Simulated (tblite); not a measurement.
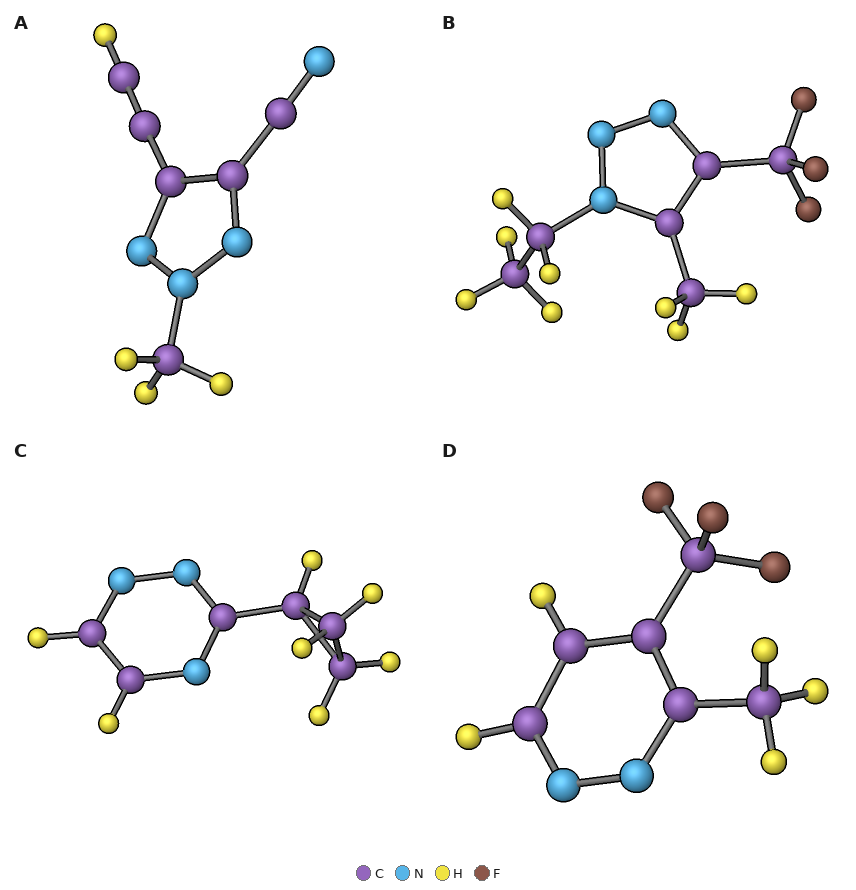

(Drawn from a calculation with tblite.)

**Which panel belongs to which SMILES?**
(1) C#Cc1nn(C)nc1C#N
(2) c1cnc(C2CC2)nn1
(3) CCn1nnc(C(F)(F)F)c1C
(4) Cc1nnccc1C(F)(F)F

A is (1), B is (3), C is (2), D is (4).
